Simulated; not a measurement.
**Nudged elastic band of GeH₂Cl₂OF**

The run: nudged elastic band of GeH₂Cl₂OF, multiplicity 2. Method and program: UKS PBE0/def2-SVP.

It belongs to a series of runs on one base structure; here: band between the two ends. Figures and captions count atoms from 1; the log counts them from 0 in places.

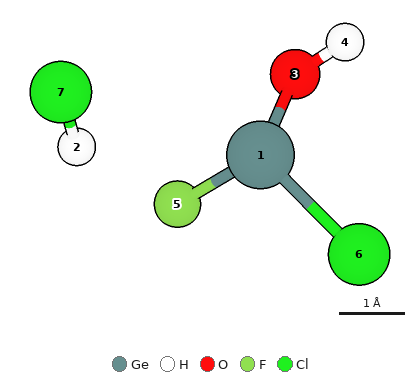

Fig. 1: The starting structure (ball-and-stick view, seen at a tilt; atoms are numbered from 1 in the order of the input). Sticks mark near contacts.

## Input file
```yaml
crystal:
  periodic: [false, false, false]
  atoms:
    - { symbol: Ge, position_ang: [0.114069, -0.72654, 0.002715] }
    - { symbol: H, position_ang: [-0.438089, 0.852403, 2.299533] }
    - { symbol: O, position_ang: [1.576197, 0.003872, -0.670582] }
    - { symbol: H, position_ang: [2.203415, -0.64387, -1.01696] }
    - { symbol: F, position_ang: [-0.818366, 0.711957, 0.385663] }
    - { symbol: Cl, position_ang: [-1.024369, -1.77417, -1.528919] }
    - { symbol: Cl, position_ang: [0.204843, 0.183648, 3.204349] }
magnetization:
  spin_polarized: true
  initial_magnetization: 1
basis:
  gaussian: { orbitals: def2-SVP }
hamiltonian:
  xc: pbe0
neb:
  order_check: false
  images: 4
  f_tol: 0.05
  max_iterations: 60
  climbing: false
  final_atoms:
    - { symbol: Ge, position_ang: [-0.58153061, -0.11217378, -0.81833664] }
    - { symbol: H, position_ang: [0.82288928, 0.74497097, 3.28517387] }
    - { symbol: O, position_ang: [0.9918408, 0.29576738, -0.12777222] }
    - { symbol: H, position_ang: [1.11468162, -0.11196237, 0.74483164] }
    - { symbol: F, position_ang: [-0.49672817, 0.57742933, -2.40864686] }
    - { symbol: Cl, position_ang: [-0.80176442, -2.26409038, -1.05758774] }
    - { symbol: Cl, position_ang: [0.76831151, -0.52264114, 3.05813695] }
  initial_path:
    images:
      - { positions_ang: [[0.114069, -0.72654, 0.002715], [-0.438089, 0.852403, 2.299533], [1.576197, 0.003872, -0.670582], [2.203415, -0.64387, -1.01696], [-0.818366, 0.711957, 0.385663], [-1.024369, -1.77417, -1.528919], [0.204843, 0.183648, 3.204349]] }
      - { positions_ang: [[0.05341945, -0.44590528, 0.00782782], [-0.24731982, 0.48789241, 2.105142], [1.58310546, 0.075778, -0.65830793], [2.12774949, -0.67511013, -0.92684946], [-0.89397808, 0.92837002, 0.03971945], [-0.97206462, -1.83777625, -1.20704393], [0.16678812, 0.07405122, 3.31531106]] }
      - { positions_ang: [[-0.00723011, -0.16527055, 0.01294064], [-0.05655064, 0.12338183, 1.91075099], [1.59001392, 0.147684, -0.64603387], [2.05208397, -0.70635026, -0.83673893], [-0.96959015, 1.14478303, -0.3062241], [-0.91976024, -1.9013825, -0.88516887], [0.12873325, -0.03554556, 3.42627313]] }
      - { positions_ang: [[-0.14635003, -0.04239731, -0.15126969], [0.19564501, 0.10189542, 2.10787917], [1.47314268, 0.20606308, -0.53747191], [1.8343373, -0.59996873, -0.4843806], [-0.90526259, 1.1178775, -0.86508607], [-0.87523932, -1.99936657, -0.79090262], [0.24142695, -0.17680339, 3.39703072]] }
      - { positions_ang: [[-0.36394032, -0.07728555, -0.48480316], [0.50926714, 0.4234332, 2.69652652], [1.23249174, 0.25091523, -0.33262207], [1.47450946, -0.35596555, 0.13022552], [-0.70099538, 0.84765341, -1.63686647], [-0.83850187, -2.13172848, -0.92424518], [0.50486923, -0.34972226, 3.22758384]] }
      - { positions_ang: [[-0.58153061, -0.11217378, -0.81833664], [0.82288928, 0.74497097, 3.28517387], [0.9918408, 0.29576738, -0.12777222], [1.11468162, -0.11196237, 0.74483164], [-0.49672817, 0.57742933, -2.40864686], [-0.80176442, -2.26409038, -1.05758774], [0.76831151, -0.52264114, 3.05813695]] }
```

Run on 4 threads of AMD EPYC (Zen 3), 24 GiB of memory available, shared host.

Launch command:
```bash
dft run input.yaml --threads 4 --pin off --max-ram 5120MiB --backend cpu --events-out ev --progress --plain --runs-dir out
```

## Log
```
Engine: dft, x86_64-unknown-linux-gnu
Functional definition: PBE0
  parameter a = 0.25
  parameter kappa = 0.804
  parameter beta = 0.06672455060314922
  exchange = (1 - a)*pbe_x(kappa = kappa, mu = beta*pi^2/3) + a*exact_x
  correlation = pbe_c(beta = beta)
1065 factors; integrals over basis functions are off by at most 3.0e-4 eV
mean field evaluation 1: about -86317.5153 eV, gradient 4.0e1 eV
mean field evaluation 2: about -86295.9628 eV, gradient 8.3e1 eV
mean field evaluation 4: about -86323.0798 eV, gradient 5.8e0 eV
mean field evaluation 8: about -86323.2098 eV, gradient 1.7e-1 eV
mean field evaluation 16: about -86323.2100 eV, gradient 1.4e-4 eV
mean field -86323.20998914 eV, -3172.3194551277 hartree, gradient 4.0e-5 eV, S^2 0.753236; 0 other end points of the search recorded, 0 dependent functions left out
the calculation of the forces begins
reference -86323.21001314 eV, -3172.3194560095 hartree; 43, 42 occupied and 63, 64 virtual orbitals, 1065 factors
1059 factors; integrals over basis functions are off by at most 5.1e-4 eV
mean field evaluation 32: about -86323.1326 eV, gradient 3.8e-4 eV
mean field -86323.13261881 eV, -3172.3166118205 hartree, gradient 1.9e-5 eV, S^2 0.753180; 0 other end points of the search recorded, 0 dependent functions left out
[... from here on the field's lines of each further geometry are left out, up to the last ...]
NEB iter   1: max|band force component| = 2.645e1 eV/Å  barrier→ = 6.8523 eV  barrier← = 6.7749 eV  Δτ_max = 0.1975 Å  (182 SCF iters)
NEB iter   2: max|band force component| = 6.534e0 eV/Å  barrier→ = 0.9580 eV  barrier← = 0.8806 eV  Δτ_max = 0.2000 Å  (146 SCF iters)
NEB iter   3: max|band force component| = 3.291e0 eV/Å  barrier→ = 0.5124 eV  barrier← = 0.4350 eV  Δτ_max = 0.1987 Å  (147 SCF iters)
NEB iter   4: max|band force component| = 8.365e-1 eV/Å  barrier→ = 0.4229 eV  barrier← = 0.3455 eV  Δτ_max = 0.1950 Å  (140 SCF iters)
NEB iter   5: max|band force component| = 1.173e0 eV/Å  barrier→ = 0.3464 eV  barrier← = 0.2690 eV  Δτ_max = 0.1005 Å  (134 SCF iters)
NEB iter   6: max|band force component| = 4.812e-1 eV/Å  barrier→ = 0.3040 eV  barrier← = 0.2267 eV  Δτ_max = 0.1993 Å  (132 SCF iters)
NEB iter   7: max|band force component| = 3.623e-1 eV/Å  barrier→ = 0.2755 eV  barrier← = 0.1982 eV  Δτ_max = 0.2000 Å  (132 SCF iters)
NEB iter   8: max|band force component| = 7.777e-1 eV/Å  barrier→ = 0.2482 eV  barrier← = 0.1709 eV  Δτ_max = 0.1008 Å  (133 SCF iters)
NEB iter   9: max|band force component| = 2.761e-1 eV/Å  barrier→ = 0.2376 eV  barrier← = 0.1603 eV  Δτ_max = 0.1972 Å  (132 SCF iters)
NEB iter  10: max|band force component| = 3.550e-1 eV/Å  barrier→ = 0.2239 eV  barrier← = 0.1465 eV  Δτ_max = 0.0993 Å  (133 SCF iters)
NEB iter  11: max|band force component| = 3.120e-1 eV/Å  barrier→ = 0.2082 eV  barrier← = 0.1308 eV  Δτ_max = 0.0998 Å  (129 SCF iters)
NEB iter  12: max|band force component| = 2.008e-1 eV/Å  barrier→ = 0.1968 eV  barrier← = 0.1194 eV  Δτ_max = 0.0999 Å  (130 SCF iters)
NEB iter  13: max|band force component| = 8.242e-2 eV/Å  barrier→ = 0.1852 eV  barrier← = 0.1078 eV  Δτ_max = 0.1997 Å  (130 SCF iters)
NEB iter  14: max|band force component| = 2.615e-1 eV/Å  barrier→ = 0.1710 eV  barrier← = 0.0936 eV  Δτ_max = 0.0983 Å  (133 SCF iters)
NEB iter  15: max|band force component| = 2.605e-1 eV/Å  barrier→ = 0.1689 eV  barrier← = 0.0915 eV  Δτ_max = 0.1001 Å  (131 SCF iters)
NEB iter  16: max|band force component| = 2.476e-1 eV/Å  barrier→ = 0.1671 eV  barrier← = 0.0897 eV  Δτ_max = 0.1009 Å  (133 SCF iters)
NEB iter  17: max|band force component| = 1.801e-1 eV/Å  barrier→ = 0.1661 eV  barrier← = 0.0888 eV  Δτ_max = 0.0764 Å  (134 SCF iters)
NEB iter  18: max|band force component| = 7.132e-2 eV/Å  barrier→ = 0.1654 eV  barrier← = 0.0880 eV  Δτ_max = 0.0831 Å  (132 SCF iters)
NEB iter  19: max|band force component| = 1.083e-1 eV/Å  barrier→ = 0.1653 eV  barrier← = 0.0880 eV  Δτ_max = 0.0420 Å  (134 SCF iters)
NEB iter  20: max|band force component| = 1.062e-1 eV/Å  barrier→ = 0.1654 eV  barrier← = 0.0881 eV  Δτ_max = 0.0420 Å  (127 SCF iters)
NEB iter  21: max|band force component| = 1.601e-1 eV/Å  barrier→ = 0.1654 eV  barrier← = 0.0881 eV  Δτ_max = 0.0424 Å  (132 SCF iters)
NEB iter  22: max|band force component| = 1.923e-1 eV/Å  barrier→ = 0.1656 eV  barrier← = 0.0882 eV  Δτ_max = 0.0853 Å  (132 SCF iters)
NEB iter  23: max|band force component| = 3.386e-1 eV/Å  barrier→ = 0.1655 eV  barrier← = 0.0881 eV  Δτ_max = 0.0847 Å  (133 SCF iters)
NEB iter  24: max|band force component| = 4.315e-1 eV/Å  barrier→ = 0.1657 eV  barrier← = 0.0883 eV  Δτ_max = 0.1684 Å  (135 SCF iters)
NEB iter  25: max|band force component| = 3.889e-1 eV/Å  barrier→ = 0.1679 eV  barrier← = 0.0906 eV  Δτ_max = 0.1999 Å  (133 SCF iters)
NEB iter  26: max|band force component| = 2.229e-1 eV/Å  barrier→ = 0.1719 eV  barrier← = 0.0946 eV  Δτ_max = 0.0853 Å  (132 SCF iters)
NEB iter  27: max|band force component| = 2.265e-1 eV/Å  barrier→ = 0.1719 eV  barrier← = 0.0945 eV  Δτ_max = 0.0430 Å  (133 SCF iters)
NEB iter  28: max|band force component| = 1.792e-1 eV/Å  barrier→ = 0.1709 eV  barrier← = 0.0935 eV  Δτ_max = 0.0431 Å  (133 SCF iters)
NEB iter  29: max|band force component| = 2.310e-1 eV/Å  barrier→ = 0.1684 eV  barrier← = 0.0910 eV  Δτ_max = 0.0215 Å  (133 SCF iters)
NEB iter  30: max|band force component| = 1.647e-1 eV/Å  barrier→ = 0.1678 eV  barrier← = 0.0904 eV  Δτ_max = 0.0214 Å  (136 SCF iters)
NEB iter  31: max|band force component| = 9.283e-2 eV/Å  barrier→ = 0.1673 eV  barrier← = 0.0899 eV  Δτ_max = 0.0214 Å  (135 SCF iters)
the calculation of the forces begins
reference -86323.09946301 eV, -3172.3153933673 hartree; 43, 42 occupied and 63, 64 virtual orbitals, 1062 factors
1063 factors; integrals over basis functions are off by at most 5.3e-4 eV
mean field evaluation 1056: about -86323.0433 eV, gradient 1.2e-4 eV
mean field -86323.04325751 eV, -3172.3133278532 hartree, gradient 1.7e-5 eV, S^2 0.753147; 1 other end points of the search recorded, 0 dependent functions left out
the calculation of the forces begins
reference -86323.04328257 eV, -3172.3133287741 hartree; 43, 42 occupied and 63, 64 virtual orbitals, 1063 factors
NEB iter  32: max|band force component| = 4.345e-2 eV/Å  barrier→ = 0.1667 eV  barrier← = 0.0894 eV  Δτ_max = 0.0000 Å  (263 SCF iters)
```

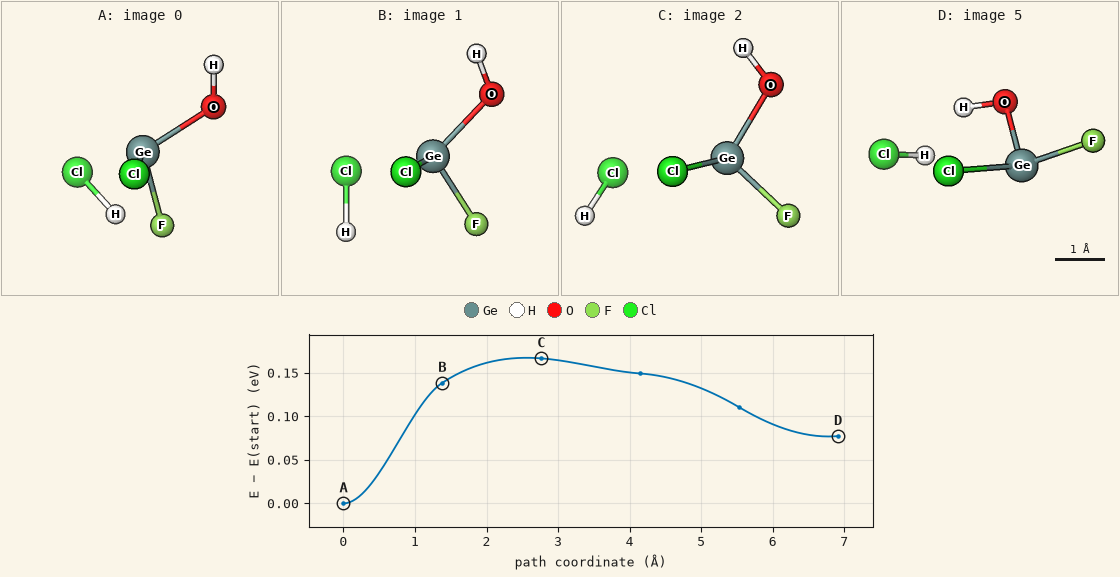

Fig. 2: Images of the last band (counted from 0; ball-and-stick, seen at a tilt) above the energy along the path; the line is a cubic interpolation that uses the forces. The highest image is number 2, 0.167 eV above the start and 0.089 eV above the end; the end lies 0.077 eV above the start. The path is 6.91 Å long. The band converged in 32 iterations.

```
Total energy: -86323.04328257 eV, -3172.3133287741 hartree
Atom 0 at     0.100138     0.007493    -0.238469 Å, force    -0.000242     0.013456    -0.010589 eV/Å
Atom 1 at    -0.703301    -0.360919     3.371522 Å, force    -0.022068    -0.014919     0.000639 eV/Å
Atom 2 at     1.603536     0.049114    -1.174513 Å, force    -0.009346    -0.026043     0.021626 eV/Å
Atom 3 at     2.156496    -0.725005    -1.006147 Å, force     0.017531     0.012693    -0.018822 eV/Å
Atom 4 at    -0.817657     1.302655    -0.941878 Å, force    -0.003308     0.003459    -0.003906 eV/Å
Atom 5 at    -0.982588    -1.847542    -0.641173 Å, force    -0.000513     0.003580     0.013230 eV/Å
Atom 6 at     0.461076     0.181504     3.306457 Å, force     0.017946     0.007774    -0.002177 eV/Å
Dipole moment:     0.177559    -0.361188     0.527476 e Å
this run last wrote the band of iteration 32 to [file]
```

## The last band as extended XYZ (Å, eV, eV/Å)
```
7
Properties=species:S:1:pos:R:3:forces:R:3 image=0 energy=-86323.20999
Ge    0.1141   -0.7265    0.0027   -0.0069  -0.0088  -0.0027
H    -0.4381    0.8524    2.2995   -0.0010   0.0013  -0.0019
O     1.5762    0.0039   -0.6706    0.0101   0.0066  -0.0035
H     2.2034   -0.6439   -1.0170   -0.0064  -0.0009   0.0026
F    -0.8184    0.7120    0.3857    0.0000   0.0009  -0.0002
Cl   -1.0244   -1.7742   -1.5289    0.0028   0.0022   0.0036
Cl    0.2048    0.1836    3.2043    0.0014  -0.0012   0.0021
7
Properties=species:S:1:pos:R:3:forces:R:3 image=1 energy=-86323.07145
Ge    0.1372   -0.4267   -0.1346   -0.0101  -0.0167  -0.0129
H    -0.8265    0.5322    3.1620   -0.0052   0.0341  -0.0136
O     1.6394   -0.0241   -0.9816    0.0067   0.0055   0.0040
H     2.2087   -0.7935   -1.1105    0.0042   0.0038  -0.0097
F    -0.7584    1.0581   -0.2531    0.0035  -0.0166   0.0490
Cl   -0.9939   -1.9274   -1.2497    0.0030  -0.0002  -0.0085
Cl    0.4112    0.1888    3.2432   -0.0021  -0.0100  -0.0085
7
Properties=species:S:1:pos:R:3:forces:R:3 image=2 energy=-86323.04326
Ge    0.1001    0.0075   -0.2385   -0.0002   0.0135  -0.0106
H    -0.7033   -0.3609    3.3715   -0.0221  -0.0149   0.0006
O     1.6035    0.0491   -1.1745   -0.0093  -0.0260   0.0216
H     2.1565   -0.7250   -1.0061    0.0175   0.0127  -0.0188
F    -0.8177    1.3027   -0.9419   -0.0033   0.0035  -0.0039
Cl   -0.9826   -1.8475   -0.6412   -0.0005   0.0036   0.0132
Cl    0.4611    0.1815    3.3065    0.0179   0.0078  -0.0022
7
Properties=species:S:1:pos:R:3:forces:R:3 image=3 energy=-86323.06064
Ge   -0.2092    0.1201   -0.3594   -0.0325  -0.0415  -0.0183
H    -0.2980    0.0034    3.2936    0.0027  -0.0194  -0.0065
O     1.4744   -0.0151   -0.8772    0.0167   0.0259  -0.0283
H     1.9991   -0.5932   -0.3096   -0.0099  -0.0094   0.0323
F    -0.9104    1.0755   -1.6290    0.0095  -0.0025  -0.0008
Cl   -1.1790   -1.8345   -0.4218    0.0086   0.0400   0.0214
Cl    0.9408   -0.1489    2.9791    0.0048   0.0069   0.0003
7
Properties=species:S:1:pos:R:3:forces:R:3 image=4 energy=-86323.09944
Ge   -0.3914   -0.0128   -0.5024    0.0183  -0.0134  -0.0100
H     0.1624    0.5688    3.0879    0.0282   0.0090  -0.0040
O     1.3718    0.0999   -0.4412   -0.0123   0.0107   0.0117
H     1.7171   -0.2740    0.3818   -0.0253   0.0184   0.0237
F    -0.7759    0.8359   -1.9657    0.0035   0.0080  -0.0179
Cl   -1.0459   -2.0652   -0.7837   -0.0100  -0.0137   0.0017
Cl    0.7796   -0.5453    2.8990   -0.0023  -0.0189  -0.0052
7
Properties=species:S:1:pos:R:3:forces:R:3 image=5 energy=-86323.13262
Ge   -0.5815   -0.1122   -0.8183    0.0163   0.0096  -0.0022
H     0.8229    0.7450    3.2852   -0.0014  -0.0282  -0.0057
O     0.9918    0.2958   -0.1278   -0.0212  -0.0074  -0.0075
H     1.1147   -0.1120    0.7448    0.0053   0.0023   0.0023
F    -0.4967    0.5774   -2.4086   -0.0003  -0.0051   0.0082
Cl   -0.8018   -2.2641   -1.0576   -0.0002   0.0009  -0.0018
Cl    0.7683   -0.5226    3.0581    0.0015   0.0279   0.0066
```

## Summary

```json
{"quantity": "outcome", "value": "converged"}
{"quantity": "highest image above the start", "value": "0.167 eV"}
{"quantity": "highest image above the end", "value": "0.089 eV"}
{"quantity": "wall time", "value": "4.6 min (CPU time 17 min)"}
{"quantity": "peak memory", "value": "0.42 GiB"}
```

Whether the highest image is a saddle point, and of what order, was not checked.
